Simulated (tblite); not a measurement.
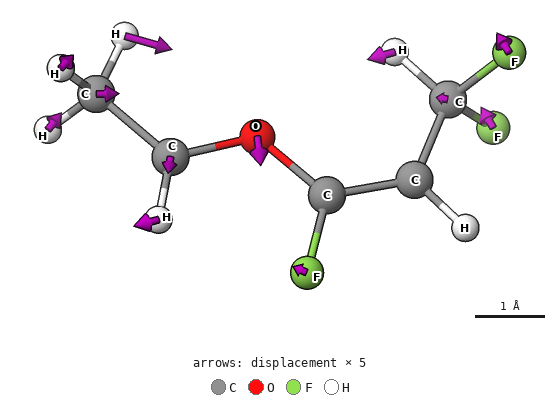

This is a relaxation of C5H6F3O (multiplicity 2). The starting structure is drawn; purple arrows show the displacements, 5 times their true length. The two geometries are superimposed by the best rigid fit.

Style: ball-and-stick. Shown at a tilt.

Level of theory: GFN2-xTB geometry optimisation, gas phase in tblite. 

Question: Atoms of which element are displaced furthest, and by how much?

Answer: Hydrogen: up to 0.15 Å, against 0.10 Å for oxygen.

Question: What did the optimiser do to the structure, and how much energy did it gain?

Answer: The largest move after the best rigid fit is that of an H atom, 0.15 Å. By element the largest moves are H 0.15 Å, O 0.10 Å, F 0.08 Å, C 0.07 Å. Some distances before and after: C–O 1.385 → 1.315 Å, C–F 1.362 → 1.348 Å, C–C 1.487 → 1.475 Å, C–H 1.099 → 1.087 Å. Bond angles that change, for instance: C–O–C 119.2° → 123.8°, O–C–F 120.0° → 115.4°, O–C–C 122.6° → 125.2°. After 42 geometry steps the energy has fallen by 0.163 eV. Cost: 0.37 s on 1 thread of Arm Neoverse N1 (shared host).
